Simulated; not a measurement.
# CH6GeN2: two torsions

Aim: map the energy of CH6GeN2, SMILES N=[C](N)[GeH3] over two coordinates, and find its wells, ridges and stiffness.

Program: an electronic-structure code. Level of theory: RKS PBE-D4/def2-SVP. These are calculated values, not measurements.

**1. The starting structure**

SMILES `N=[C](N)[GeH3]`, 10 atoms, charge 0, spin multiplicity 1.

Atoms are counted from 1 here; the program's logs count them from 0.

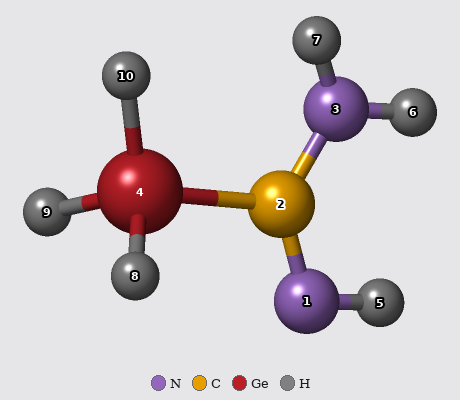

As it starts; nitrogen purple, carbon amber, germanium red, hydrogen grey; atoms are numbered from 1 in the order of the file.

As a file:

```mol
CH6GeN2
  3D, bonds by distance, orders not assigned

 10  9  0  0  0  0  0  0  0  0999 V2000
   -1.4760    0.9001   -0.1552 N   0  0
   -0.2661    0.4579   -0.1250 C   0  0
    0.9006    1.1395   -0.3926 N   0  0
   -0.0851   -1.4200    0.4944 Ge  0  0
   -1.5103    1.8947   -0.4560 H   0  0
    0.8513    2.0760   -0.8032 H   0  0
    1.7704    0.6280   -0.5372 H   0  0
   -1.0719   -2.3093   -0.2936 H   0  0
   -0.4002   -1.4878    2.0079 H   0  0
    1.3707   -1.9305    0.2633 H   0  0
  1  2  8  0
  1  5  8  0
  2  3  8  0
  2  4  8  0
  3  6  8  0
  3  7  8  0
  4  8  8  0
  4  9  8  0
  4 10  8  0
M  END
```

This geometry comes from a loose relaxation at PBE in a small basis, which is not shown.

**2. Relaxing the molecule**

The input, input.yaml:

```yaml
crystal:
  periodic: [false, false, false]
  atoms:
    - { symbol: "N", position_ang: [-1.476029, 0.900074, -0.15517] }
    - { symbol: C, position_ang: [-0.266099, 0.457932, -0.124994] }
    - { symbol: "N", position_ang: [0.900641, 1.139511, -0.392624] }
    - { symbol: Ge, position_ang: [-0.085103, -1.419998, 0.494422] }
    - { symbol: H, position_ang: [-1.510299, 1.894699, -0.45598] }
    - { symbol: H, position_ang: [0.851251, 2.076048, -0.803205] }
    - { symbol: H, position_ang: [1.77038, 0.62805, -0.537194] }
    - { symbol: H, position_ang: [-1.071941, -2.30932, -0.293634] }
    - { symbol: H, position_ang: [-0.400206, -1.487839, 2.007943] }
    - { symbol: H, position_ang: [1.370705, -1.930457, 0.263336] }
basis:
  gaussian: { orbitals: def2-SVP }
hamiltonian:
  xc: pbe
  dispersion: d4
output:
  forces: true
relax:
  f_tol: 0.003
  max_steps: 120
```

Launch:

```console
> dft run input.yaml --threads 1 --pin off --max-ram 2560MiB --backend cpu --events-out ev --progress --plain --runs-dir out
```

The program printed, shortened:

```text
Warning: RAYON_NUM_THREADS=1 ignored (pool sized by the plan → 1); use --threads N
[...]
Functional definition: PBE
[...]
1201 factors; their error is unknown
[...]
mean field -60608.57661969 eV, -2227.3241088047 hartree, gradient 4.5e-5 eV, S^2 0.000000; 0 other end points of the search recorded, 0 dependent functions left out
[...]
reference -60608.57665721 eV, -2227.3241101836 hartree; 29, 29 occupied and 75, 75 virtual orbitals, 1201 factors
relax step   1: F+E_penalty+E_count = -60608.76328453 eV  Δ(F+E_penalty+E_count) = +0.000e0 eV  max|allowed force component| = 1.236e-2 eV/Å  Δτ_max = 0.0000 Å  (29 SCF iters, accepted)
[...]
relax step   3: F+E_penalty+E_count = -60608.76331493 eV  Δ(F+E_penalty+E_count) = -1.410e-5 eV  max|allowed force component| = 4.256e-3 eV/Å  Δτ_max = 0.0017 Å  (22 SCF iters, accepted)
[...]
relax step   5: F+E_penalty+E_count = -60608.76334498 eV  Δ(F+E_penalty+E_count) = -1.893e-5 eV  max|allowed force component| = 6.519e-3 eV/Å  Δτ_max = 0.0066 Å  (32 SCF iters, accepted)
[...]
relax step   7: F+E_penalty+E_count = -60608.76337948 eV  Δ(F+E_penalty+E_count) = -1.493e-5 eV  max|allowed force component| = 1.028e-2 eV/Å  Δτ_max = 0.0146 Å  (31 SCF iters, accepted)
[...]
relax step   8: F+E_penalty+E_count = -60608.76338977 eV  Δ(F+E_penalty+E_count) = -1.028e-5 eV  max|allowed force component| = 5.701e-3 eV/Å  Δτ_max = 0.0054 Å  (32 SCF iters, accepted)
[...]
relax step   9: F+E_penalty+E_count = -60608.76339333 eV  Δ(F+E_penalty+E_count) = -3.561e-6 eV  max|allowed force component| = 2.703e-3 eV/Å  Δτ_max = 0.0018 Å  (22 SCF iters, accepted)
1201 factors; their error is unknown
mean field -60608.57673596 eV, -2227.3241130776 hartree, gradient 1.8e-5 eV, S^2 0.000000; 1 other end points of the search recorded, 0 dependent functions left out
[...]
reference -60608.57677340 eV, -2227.3241144535 hartree; 29, 29 occupied and 75, 75 virtual orbitals, 1201 factors
Total energy: -60608.76343077 eV, -2227.3309739854 hartree
Atom 0 at    -1.473439     0.908717    -0.126975 Å, force     0.001288    -0.000734    -0.000142 eV/Å
Atom 1 at    -0.265306     0.460374    -0.118387 Å, force     0.002703     0.002577    -0.000828 eV/Å
Atom 2 at     0.899626     1.134107    -0.412046 Å, force    -0.000997    -0.001643    -0.001127 eV/Å
Atom 3 at    -0.084814    -1.418861     0.496642 Å, force    -0.000860    -0.001045     0.000037 eV/Å
Atom 4 at    -1.509340     1.901648    -0.432906 Å, force    -0.000153     0.000355     0.000124 eV/Å
Atom 5 at     0.850719     2.069281    -0.825368 Å, force    -0.001756    -0.000266     0.000829 eV/Å
Atom 6 at     1.768027     0.620370    -0.556393 Å, force    -0.000428    -0.000294     0.000964 eV/Å
Atom 7 at    -1.045889    -2.312700    -0.318728 Å, force     0.000428     0.000664     0.000750 eV/Å
Atom 8 at    -0.435586    -1.496387     2.001534 Å, force     0.000579    -0.000240    -0.001117 eV/Å
Atom 9 at     1.379304    -1.917849     0.295529 Å, force    -0.000804     0.000627     0.000509 eV/Å
Dipole moment:     0.586826     0.279550    -0.243662 e Å
```

It took 35 s on 1 thread of Arm Neoverse V2, shared host; peak memory 0.15 GiB.

Step by step:

```
step  energy from step 1 (eV)  largest force component (eV/Å)
   1                   0.0000                          0.0124
   2                   0.0000                          0.0092
   3                   0.0000                          0.0043
   4                   0.0000                          0.0030
   5                  -0.0001                          0.0065
   6                  -0.0001                          0.0100
   7                  -0.0001                          0.0103
   8                  -0.0001                          0.0057
   9                  -0.0001                          0.0027
```

Bond lengths before and after, largest changes first:

```
   bond  before (Å)  after (Å)  change (Å)
 Ge4–H8       1.545      1.545      +0.001
 Ge4–H9       1.547      1.547      -0.000
 C2–Ge4       1.986      1.986      -0.000
  N3–H6       1.024      1.024      -0.000
  N1–C2       1.289      1.289      +0.000
  C2–N3       1.377      1.377      -0.000
Ge4–H10       1.560      1.560      -0.000
  N1–H5       1.040      1.040      -0.000
```

**3. The grid**

The axes are (1) dihedral H5–N1–C2–Ge4: 8 values from −180 to 135 °, periodic; (2) dihedral Ge4–C2–N3–H6: 8 values from −180 to 135 °, periodic.

Nothing else is relaxed (all other coordinates rigid). Energies count from the relaxed molecule at the same level. Points are written as (first, second).

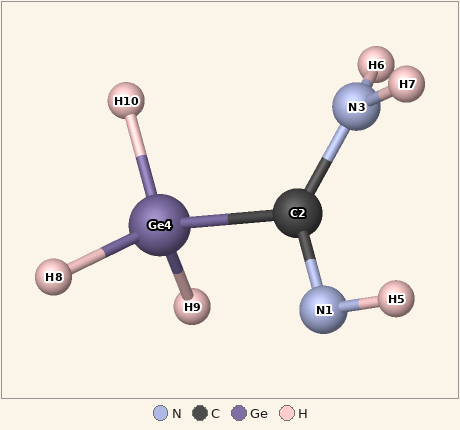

The geometry at (−180°, −45°).

Of the runs on the grid, 3 are shown in the steps below; the others differ only in the two coordinates.

**4. Grid point (−180°, −180°)**

The input, input.yaml:

```yaml
crystal:
  periodic: [false, false, false]
  atoms:
    - { symbol: "N", position_ang: [-1.473439, 0.908717, -0.126975] }
    - { symbol: C, position_ang: [-0.265306, 0.460374, -0.118387] }
    - { symbol: "N", position_ang: [0.901988, 1.140979, -0.385631] }
    - { symbol: Ge, position_ang: [-0.089736, -1.432952, 0.453322] }
    - { symbol: H, position_ang: [-1.50934, 1.901648, -0.432906] }
    - { symbol: H, position_ang: [0.858298, 2.11934, -0.683417] }
    - { symbol: H, position_ang: [1.749834, 0.63089, -0.630273] }
    - { symbol: H, position_ang: [-1.043329, -2.307197, -0.391543] }
    - { symbol: H, position_ang: [-0.453759, -1.54629, 1.952787] }
    - { symbol: H, position_ang: [1.376237, -1.92692, 0.253332] }
basis:
  gaussian: { orbitals: def2-SVP }
hamiltonian:
  xc: pbe
  dispersion: d4
output:
  forces: true
```

Launch:

```console
> dft run input.yaml --threads 1 --pin off --max-ram 2560MiB --backend cpu --events-out ev --progress --plain --runs-dir out
```

The program printed, shortened:

```text
Warning: RAYON_NUM_THREADS=1 ignored (pool sized by the plan → 1); use --threads N
[...]
[... 1 set-up line as earlier in the session ...]
[...]
1201 factors; their error is unknown
[...]
mean field -60608.56854570 eV, -2227.3238120913 hartree, gradient 4.8e-5 eV, S^2 0.000000; 0 other end points of the search recorded, 0 dependent functions left out
[...]
reference -60608.56858310 eV, -2227.3238134656 hartree; 29, 29 occupied and 75, 75 virtual orbitals, 1201 factors
Total energy: -60608.75521238 eV, -2227.3306719652 hartree
Atom 0 at    -1.473439     0.908717    -0.126975 Å, force    -0.000950    -0.000891     0.031189 eV/Å
Atom 1 at    -0.265306     0.460374    -0.118387 Å, force    -0.030183    -0.015564    -0.095681 eV/Å
Atom 2 at     0.901988     1.140979    -0.385631 Å, force     0.012975     0.028275     0.054553 eV/Å
Atom 3 at    -0.089736    -1.432952     0.453322 Å, force     0.011132    -0.003969    -0.014696 eV/Å
Atom 4 at    -1.509340     1.901648    -0.432906 Å, force     0.008691     0.015434     0.042858 eV/Å
Atom 5 at     0.858298     2.119340    -0.683417 Å, force    -0.020746    -0.020784    -0.083148 eV/Å
Atom 6 at     1.749834     0.630890    -0.630273 Å, force     0.025186    -0.003416     0.063926 eV/Å
Atom 7 at    -1.043329    -2.307197    -0.391543 Å, force    -0.003636    -0.004203     0.002114 eV/Å
Atom 8 at    -0.453759    -1.546290     1.952787 Å, force     0.003099     0.004781    -0.001268 eV/Å
Atom 9 at     1.376237    -1.926920     0.253332 Å, force    -0.005568     0.000338     0.000153 eV/Å
Dipole moment:     0.581700     0.294018    -0.236869 e Å
```

It took 3.5 s on 1 thread of Arm Neoverse V2, shared host; peak memory 0.14 GiB.

On the map this point reads 0.008 eV.

**5. The run at (−180°, −45°)**

Edit input.yaml of step 4 so:

```diff
@@ -8,4 +8,4 @@
     - { symbol: H, position_ang: [-1.50934, 1.901648, -0.432906] }
-    - { symbol: H, position_ang: [0.858298, 2.11934, -0.683417] }
-    - { symbol: H, position_ang: [1.749834, 0.63089, -0.630273] }
+    - { symbol: H, position_ang: [1.692469, 1.058905, 0.259489] }
+    - { symbol: H, position_ang: [0.890533, 1.965467, -0.984773] }
     - { symbol: H, position_ang: [-1.043329, -2.307197, -0.391543] }
```

Launch:

```console
> dft run input.yaml --threads 1 --pin off --max-ram 2560MiB --backend cpu --events-out ev --progress --plain --runs-dir out
```

The program printed, shortened:

```text
Warning: RAYON_NUM_THREADS=1 ignored (pool sized by the plan → 1); use --threads N
[...]
[... 1 set-up line as earlier in the session ...]
[...]
1201 factors; their error is unknown
[...]
mean field -60608.33884803 eV, -2227.3153708576 hartree, gradient 4.9e-6 eV, S^2 0.000000; 0 other end points of the search recorded, 0 dependent functions left out
[...]
reference -60608.33888591 eV, -2227.3153722495 hartree; 29, 29 occupied and 75, 75 virtual orbitals, 1201 factors
Total energy: -60608.52542215 eV, -2227.3222273299 hartree
Atom 0 at    -1.473439     0.908717    -0.126975 Å, force    -0.119573    -0.286567    -0.690526 eV/Å
Atom 1 at    -0.265306     0.460374    -0.118387 Å, force    -0.279582     0.220448     0.970455 eV/Å
Atom 2 at     0.901988     1.140979    -0.385631 Å, force     0.469312    -0.094971    -0.396154 eV/Å
Atom 3 at    -0.089736    -1.432952     0.453322 Å, force     0.078565    -0.022718     0.035534 eV/Å
Atom 4 at    -1.509340     1.901648    -0.432906 Å, force     0.062388     0.054581     0.100558 eV/Å
Atom 5 at     1.692469     1.058905     0.259489 Å, force     0.007172    -0.198623    -0.318522 eV/Å
Atom 6 at     0.890533     1.965467    -0.984773 Å, force    -0.128251     0.367756     0.232883 eV/Å
Atom 7 at    -1.043329    -2.307197    -0.391543 Å, force    -0.008891    -0.003687     0.000670 eV/Å
Atom 8 at    -0.453759    -1.546290     1.952787 Å, force    -0.033720    -0.044063     0.041093 eV/Å
Atom 9 at     1.376237    -1.926920     0.253332 Å, force    -0.047421     0.007844     0.024008 eV/Å
Dipole moment:     0.542876     0.390142    -0.072444 e Å
```

It took 3.2 s on 1 thread of Arm Neoverse V2, shared host; peak memory 0.14 GiB.

Energy on the map's scale: 0.24 eV.

**6. Point (90°, −180°)**

The input, input.yaml:

```yaml
crystal:
  periodic: [false, false, false]
  atoms:
    - { symbol: "N", position_ang: [-1.473439, 0.908717, -0.126975] }
    - { symbol: C, position_ang: [-0.265306, 0.460374, -0.118387] }
    - { symbol: "N", position_ang: [0.448542, -0.095679, -1.156869] }
    - { symbol: Ge, position_ang: [0.696407, 0.707421, 1.601042] }
    - { symbol: H, position_ang: [-1.50934, 1.901648, -0.432906] }
    - { symbol: H, position_ang: [-0.007913, -0.2412, -2.061441] }
    - { symbol: H, position_ang: [1.270058, -0.668398, -0.967165] }
    - { symbol: H, position_ang: [-0.16161, 0.128881, 2.748448] }
    - { symbol: H, position_ang: [0.943722, 2.217138, 1.831999] }
    - { symbol: H, position_ang: [2.071867, -0.027321, 1.564405] }
basis:
  gaussian: { orbitals: def2-SVP }
hamiltonian:
  xc: pbe
  dispersion: d4
output:
  forces: true
```

Launch:

```console
> dft run input.yaml --threads 1 --pin off --max-ram 2560MiB --backend cpu --events-out ev --progress --plain --runs-dir out
```

The program printed, shortened:

```text
Warning: RAYON_NUM_THREADS=1 ignored (pool sized by the plan → 1); use --threads N
[...]
[... 1 set-up line as earlier in the session ...]
[...]
1201 factors; their error is unknown
[...]
mean field -60607.34005296 eV, -2227.2786658158 hartree, gradient 7.8e-6 eV, S^2 0.000000; 0 other end points of the search recorded, 0 dependent functions left out
[...]
reference -60607.34008971 eV, -2227.2786671662 hartree; 29, 29 occupied and 75, 75 virtual orbitals, 1201 factors
Total energy: -60607.52731472 eV, -2227.2855475583 hartree
Atom 0 at    -1.473439     0.908717    -0.126975 Å, force     0.400616     1.097082    -0.931614 eV/Å
Atom 1 at    -0.265306     0.460374    -0.118387 Å, force     0.387666    -0.256666    -0.149830 eV/Å
Atom 2 at     0.448542    -0.095679    -1.156869 Å, force    -0.605300     0.092700     0.637381 eV/Å
Atom 3 at     0.696407     0.707421     1.601042 Å, force     0.450128    -0.507116     0.162313 eV/Å
Atom 4 at    -1.509340     1.901648    -0.432906 Å, force    -0.794890    -0.578311     0.186006 eV/Å
Atom 5 at    -0.007913    -0.241200    -2.061441 Å, force    -0.221251     0.043421    -0.117740 eV/Å
Atom 6 at     1.270058    -0.668398    -0.967165 Å, force     0.247736     0.027145     0.065301 eV/Å
Atom 7 at    -0.161610     0.128881     2.748448 Å, force    -0.024844     0.037484    -0.013732 eV/Å
Atom 8 at     0.943722     2.217138     1.831999 Å, force    -0.086192     0.034275    -0.081359 eV/Å
Atom 9 at     2.071867    -0.027321     1.564405 Å, force     0.246330     0.009986     0.243274 eV/Å
Dipole moment:     0.410269    -0.098596    -0.440142 e Å
```

Run time: 3.4 s. Hardware: 1 thread of Arm Neoverse V2, shared host; peak memory 0.14 GiB.

That is 1.24 eV from the zero.

**7. Energy over the grid**

64 points were computed. Energies in eV, from the relaxed molecule at the same level:

```csv
"dihedral Ge4–C2–N3–H6 (°) ↓, dihedral H5–N1–C2–Ge4 (°) →",−180,−135,−90,−45,0,45,90,135
135,0.25,0.85,1.58,0.78,0.37,1.03,1.76,0.79
90,0.73,1.52,2.64,1.51,0.92,1.75,2.76,1.41
45,0.44,1.17,2.17,1.19,0.59,1.20,1.99,1.00
0,0.03,0.62,1.27,0.51,0.11,0.67,1.27,0.48
−45,0.24,0.86,1.52,0.68,0.32,1.05,1.75,0.75
−90,0.76,1.54,2.60,1.46,0.88,1.71,2.75,1.42
−135,0.44,1.14,2.16,1.17,0.52,1.09,1.93,1.00
−180,0.01,0.56,1.28,0.56,0.08,0.57,1.24,0.50
```

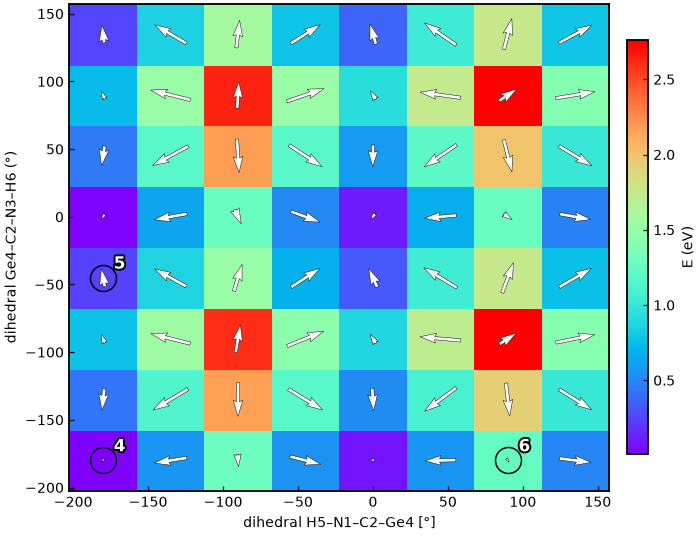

The map; numbers mark the steps of this session that print a point's run. In the figure: one coloured cell a grid point, arrows along the force (downhill), longer where it is stronger.

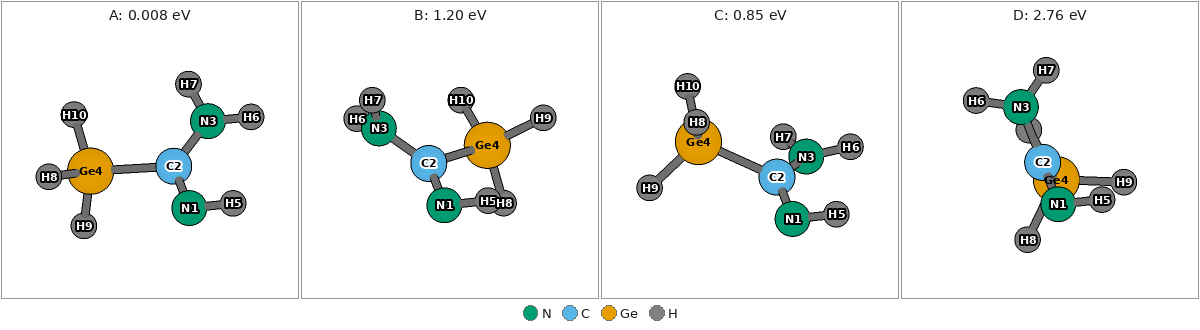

Structures on the grid, at one scale: A at (−180°, −180°); B at (45°, 45°); C at (−135°, 135°); D at (90°, 90°).

On the same grid, largest force on an atom (eV/Å):

```
dihedral Ge4–C2–N3–H6 (°) ↓, dihedral H5–N1–C2–Ge4 (°) →  −180  −135   −90   −45     0    45    90   135
                                                     135  0.86  2.49  2.21  2.57  1.71  2.23  1.12  1.42
                                                      90  1.99  2.83  2.69  2.97  2.36  2.72  2.13  2.15
                                                      45  1.03  1.68  1.66  2.23  1.81  2.95  2.43  2.55
                                                       0  0.39  1.74  1.34  1.82  1.21  2.15  1.38  1.73
                                                     −45  1.03  2.60  2.33  2.55  1.66  2.25  1.13  1.38
                                                     −90  1.70  2.87  2.68  2.92  2.29  2.61  2.18  2.08
                                                    −135  1.07  1.64  1.67  2.24  1.78  2.94  2.48  2.66
                                                    −180  0.10  1.62  1.16  1.88  1.21  2.14  1.49  1.86
```

**8. What came out**

| quantity | value |
| --- | --- |
| lowest point | (−180°, −180°), 0.008 eV |
| highest computed point | (90°, 90°), 2.75 eV above the lowest |
| largest force on an atom (eV/Å) | 0.10 at (−180°, −180°) to 2.97 at (−45°, 90°); 0.10 at the lowest point |
| time for the whole task | 12 min on 1 thread, shared host |

In words: The lowest computed point is at (−180°, −180°), 0.008 eV from the relaxed molecule at the same level. The highest computed point, (90°, 90°), lies 2.75 eV above the lowest. Between some neighbouring points the energy changes steeply; a change of electronic state there was not ruled out.
